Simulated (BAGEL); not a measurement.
**CH4BN− (SMILES [H]/N=C/[BH2-]): ROHF/6-31G(d) (density fitting with qzvpp-jkfit, spherical functions)**

Aim: the energy change on altering one bond length of CH4BN− at ROHF/6-31G* (density fitting with qzvpp-jkfit, spherical functions), from 2 runs. 

Program for the calculation: BAGEL 1.2.2.

## 1. The system as given

The species is CH4BN− (7 atoms), meant as a doublet with charge -1. SMILES: `[H]/N=C/[BH2-]`. The shape is that of a GFN2-xTB optimisation.

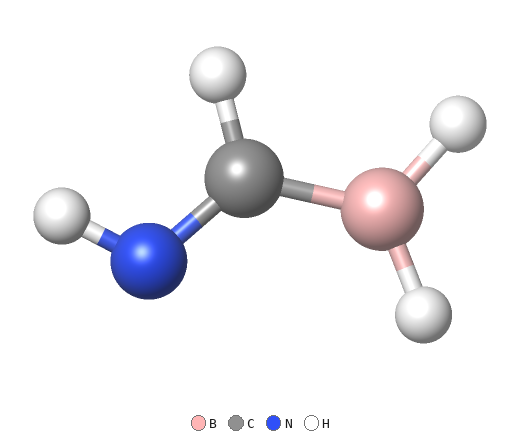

The structure, seen from a chosen angle (boron pink, carbon grey, nitrogen blue, hydrogen white).

## 2. The energy at ROHF/6-31G(d) (density fitting with qzvpp-jkfit, spherical functions)

File job.json:

```json
{ "bagel": [

{
  "title": "molecule",
  "basis": "6-31gs.json",
  "df_basis": "qzvpp-jkfit",
  "angstrom": true,
  "geometry": [
    { "atom": "B", "xyz": [      -0.883400,       0.339750,      -0.602150 ] },
    { "atom": "C", "xyz": [       0.302150,       0.034770,       0.251580 ] },
    { "atom": "N", "xyz": [       0.909370,      -1.151110,       0.377660 ] },
    { "atom": "H", "xyz": [      -1.434550,      -0.471460,      -1.285810 ] },
    { "atom": "H", "xyz": [      -1.328490,       1.462600,      -0.617680 ] },
    { "atom": "H", "xyz": [       0.727020,       0.888520,       0.846320 ] },
    { "atom": "H", "xyz": [       1.707900,      -1.103070,       1.030090 ] }
  ]
},

{ "title": "rohf", "charge": -1, "nopen": 1 },

{ "title": "print", "file": "orbitals.molden", "orbitals": true }

]}
```

The basis set 6-31G* is read from a file made from the Basis Set Exchange's data (not shown).

Command:

```
$ BAGEL_NUM_THREADS=1 BAGEL job.json > job.out
```

What it wrote:

```text
* using 1 threads per process

  ===============================================================
  ===============================================================

  *** Geometry ***

  { "atom" : "B", "xyz" : [     -1.669384,      0.642034,     -1.137899 ] },
  { "atom" : "C", "xyz" : [      0.570981,      0.065706,      0.475417 ] },
  { "atom" : "N", "xyz" : [      1.718460,     -2.175283,      0.713674 ] },
  { "atom" : "H", "xyz" : [     -2.710907,     -0.890930,     -2.429829 ] },
  { "atom" : "H", "xyz" : [     -2.510482,      2.763913,     -1.167246 ] },
  { "atom" : "H", "xyz" : [      1.373869,      1.679059,      1.599313 ] },
  { "atom" : "H", "xyz" : [      3.227463,     -2.084500,      1.946588 ] },

  Number of auxiliary basis functions:      299

  Since a DF basis is specified, we compute 2- and 3-index integrals:
    o Being stored without compression. Storage requirement is 0.006 GB

  Number of basis functions:       50
  Number of electrons      :       22

    * METHOD: MOLECULE                             0.06

  *** Open-shell HF ***

  === Nuclear Repulsion ===
    56.8281010320

      * DIIS with orbital gradients will be used.

  === ROHF iteration (6-31gs.json) ===
      0       -119.04854160          0.05839330           0.02
      1       -119.18122875          0.03464320           0.02
      2       -119.21612057          0.02284960           0.02
      3       -119.24245784          0.00223511           0.02
      4       -119.24284603          0.00086157           0.02
      5       -119.24295978          0.00036952           0.02
      6       -119.24300951          0.00022309           0.02
      7       -119.24303106          0.00014369           0.02
      8       -119.24304426          0.00011591           0.02
      9       -119.24305578          0.00007124           0.02
     10       -119.24306009          0.00002087           0.02
     11       -119.24306217          0.00001093           0.02
     12       -119.24306207          0.00000357           0.02
     13       -119.24306221          0.00000103           0.02
     14       -119.24306224          0.00000043           0.02
     15       -119.24306225          0.00000016           0.02
     16       -119.24306225          0.00000010           0.02
     17       -119.24306225          0.00000006           0.02
     18       -119.24306225          0.00000005           0.02
     19       -119.24306225          0.00000003           0.02
     20       -119.24306225          0.00000002           0.02
     21       -119.24306225          0.00000001           0.02
     22       -119.24306225          0.00000000           0.02
    * SCF iteration converged.

    * S^2 (ROHF) is 0.7500

    * Permanent dipole moment:
           (   -0.873509,    -0.308861,    -0.790001) a.u.

    * METHOD: ROHF                                 0.59

    * METHOD: PRINT                                0.00

  ===============================================================
```

It took 0.82 s on 1 thread of Arm Neoverse V2, shared host.

## 3. The distorted shape, same level

File hf.json:

```json
{ "bagel" : [

{
  "title" : "molecule",
  "basis" : "6-31gs.json",
  "df_basis" : "qzvpp-jkfit",
  "angstrom" : true,
  "geometry" : [
    { "atom" : "B", "xyz" : [      -1.841606,       0.282104,      -1.385042 ] },
    { "atom" : "C", "xyz" : [      -0.656056,      -0.022876,      -0.531312 ] },
    { "atom" : "N", "xyz" : [      -0.048836,      -1.208756,      -0.405232 ] },
    { "atom" : "H", "xyz" : [      -2.392756,      -0.529106,      -2.068702 ] },
    { "atom" : "H", "xyz" : [      -2.286696,       1.404954,      -1.400572 ] },
    { "atom" : "H", "xyz" : [      -0.231186,       0.830874,       0.063428 ] },
    { "atom" : "H", "xyz" : [       1.707900,      -1.103070,       1.030090 ] }
  ]
},

{
  "title" : "rohf",
  "charge" : -1,
  "nopen" : 1
},

{
  "title" : "print",
  "file" : "orbitals.molden",
  "orbitals" : true
}

]}
```

The basis set 6-31G* is read from a file made from the Basis Set Exchange's data (not shown).

Command:

```
$ BAGEL_NUM_THREADS=1 BAGEL hf.json > hf.out
```

What it wrote:

```text
* using 1 threads per process

  ===============================================================
  ===============================================================

  *** Geometry ***

  { "atom" : "B", "xyz" : [     -3.480131,      0.533099,     -2.617350 ] },
  { "atom" : "C", "xyz" : [     -1.239766,     -0.043229,     -1.004034 ] },
  { "atom" : "N", "xyz" : [     -0.092287,     -2.284218,     -0.765777 ] },
  { "atom" : "H", "xyz" : [     -4.521654,     -0.999865,     -3.909280 ] },
  { "atom" : "H", "xyz" : [     -4.321229,      2.654978,     -2.646697 ] },
  { "atom" : "H", "xyz" : [     -0.436878,      1.570124,      0.119862 ] },
  { "atom" : "H", "xyz" : [      3.227463,     -2.084500,      1.946588 ] },

  Number of auxiliary basis functions:      299

  Since a DF basis is specified, we compute 2- and 3-index integrals:
    o Being stored without compression. Storage requirement is 0.006 GB

  Number of basis functions:       50
  Number of electrons      :       22

    * METHOD: MOLECULE                             0.06

  *** Open-shell HF ***

  === Nuclear Repulsion ===
    54.0003455519

      * DIIS with orbital gradients will be used.

  === ROHF iteration (6-31gs.json) ===
      0       -118.63429860          0.07140205           0.02
      1       -118.71256246          0.07648631           0.02
      2       -118.46782327          0.09892714           0.02
      3       -119.06957088          0.00847592           0.02
      4       -119.07510239          0.00269117           0.02
      5       -119.07585840          0.00114349           0.02
      6       -119.07621695          0.00070298           0.02
      7       -119.07634445          0.00031810           0.02
      8       -119.07638000          0.00018530           0.02
      9       -119.07639725          0.00012168           0.02
     10       -119.07640521          0.00007518           0.02
     11       -119.07640897          0.00004824           0.02
     12       -119.07641089          0.00001996           0.02
     13       -119.07641094          0.00000849           0.02
     14       -119.07641109          0.00000532           0.02
     15       -119.07641110          0.00000290           0.02
     16       -119.07641110          0.00000205           0.02
     17       -119.07641109          0.00000168           0.02
     18       -119.07641109          0.00000149           0.02
     19       -119.07641109          0.00000111           0.02
     20       -119.07641109          0.00000059           0.02
     21       -119.07641110          0.00000038           0.02
     22       -119.07641110          0.00000025           0.02
     23       -119.07641110          0.00000014           0.02
     24       -119.07641110          0.00000006           0.02
     25       -119.07641110          0.00000004           0.02
     26       -119.07641110          0.00000003           0.02
     27       -119.07641110          0.00000001           0.02
     28       -119.07641110          0.00000000           0.02
    * SCF iteration converged.

    * S^2 (ROHF) is 0.7500

    * Permanent dipole moment:
           (    1.369224,    -0.994123,     0.794292) a.u.

    * METHOD: ROHF                                 0.73

    * METHOD: PRINT                                0.00

  ===============================================================
```

Wall time 0.97 s (1 thread of Arm Neoverse V2, shared host).

## 4. Summary of results

At ROHF/6-31G* (density fitting with qzvpp-jkfit, spherical functions):

| quantity | value |
| --- | --- |
| first shape: total energy | -119.24306 Eh |
| first shape: ⟨S²⟩ | 0.750 |
| distorted shape: total energy | -119.07641 Eh |
| distorted shape: ⟨S²⟩ | 0.750 |
| energy change with the N3–H7 bond stretched from 1.032 to 2.271 Å | 4.535 eV |

In words: With the N3–H7 bond stretched from 1.032 to 2.271 Å the energy rises by 4.53 eV (438 kJ/mol). The first shape isn't relaxed at this level, so the change isn't measured from a minimum.
